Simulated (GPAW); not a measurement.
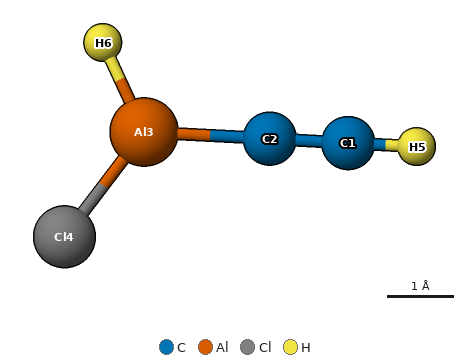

The structure as given in the input (ball-and-stick view, seen on its broad side; atoms are numbered from 1 in the order of the input). Sticks mark near contacts. Bond lengths as drawn: Al–C 1.94 Å, Al–Cl 2.02 Å, Al–H 1.53 Å, C–C 1.21 Å and C–H 1.06 Å.

# C₂H₂AlCl: property calculation

C₂H₂AlCl, computed with PBE/real-space grid, scalar-relativistic datasets (GPAW 26.7.0).

The geometry comes from this level: GFN2-xTB.

**The input (molecule_sp.py)**
```python
import numpy as np
from ase import Atoms
from ase.units import Debye
from gpaw import GPAW

system = Atoms(['C', 'C', 'Al', 'Cl', 'H', 'H'],
    positions=[[  0.299680,   0.948010,  -1.631220],
               [  0.126410,   0.375580,  -0.577660],
               [ -0.150850,  -0.550110,   1.105130],
               [ -1.152060,  -2.297410,   1.267140],
               [  0.455950,   1.450310,  -2.546080],
               [  0.420870,   0.073620,   2.382700]])
system.center(vacuum=4.5)

calc = GPAW(mode='fd', xc='PBE', h=0.18, symmetry='off', maxiter=100, txt='molecule.txt')
system.calc = calc

energy = system.get_potential_energy()
print(f'Energy: {energy:.5f} eV')
forces = system.get_forces()
print('Forces (eV/Ang)')
for symbol, f in zip(system.symbols, forces):
    print(f'{symbol:2} {f[0]:9.4f} {f[1]:9.4f} {f[2]:9.4f}')
dipole = system.get_dipole_moment() / Debye
print(f'Dipole: {np.linalg.norm(dipole):.3f} D')
homo, lumo = calc.get_homo_lumo()
print(f'HOMO = {homo:.3f} eV')
print(f'LUMO: {lumo:.3f} eV')
print(f'Gap = {lumo - homo:.3f} eV')
```

Hardware: 1 thread of Arm Neoverse V2, 24 GiB of memory available, shared host.

Command:
```bash
python3 -u molecule_sp.py | tee molecule_sp.out
```

**The program's output**
```
Energy: -29.69422 eV
Forces (eV/Ang)
C     0.0443    0.1033   -0.1594
C    -0.3235   -0.8364    1.1308
Al    0.7276    1.4995   -0.9617
Cl   -0.7976   -1.3493   -0.0175
H     0.1061    0.3444   -0.5962
H     0.2437    0.2551    0.6074
Dipole: 1.066 D
HOMO = -7.173 eV
LUMO: -2.508 eV
Gap = 4.665 eV
```

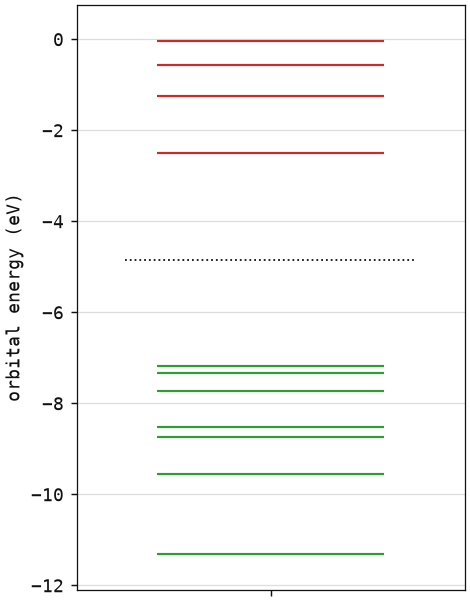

Orbital energies near the frontier; the dotted line parts filled from empty levels, and levels within 0.02 eV of each other stand side by side. Highest filled −7.17 eV, lowest empty −2.51 eV, 4.66 eV apart.

**Results in brief**

```tsv
quantity	value
outcome	converged
energy relative to the program's reference atoms	−29.6942 eV
largest force	1.924 eV/Å
HOMO	−7.17 eV
LUMO	−2.51 eV
dipole moment	1.07 D
wall time	29 s
peak memory	0.84 GiB
```
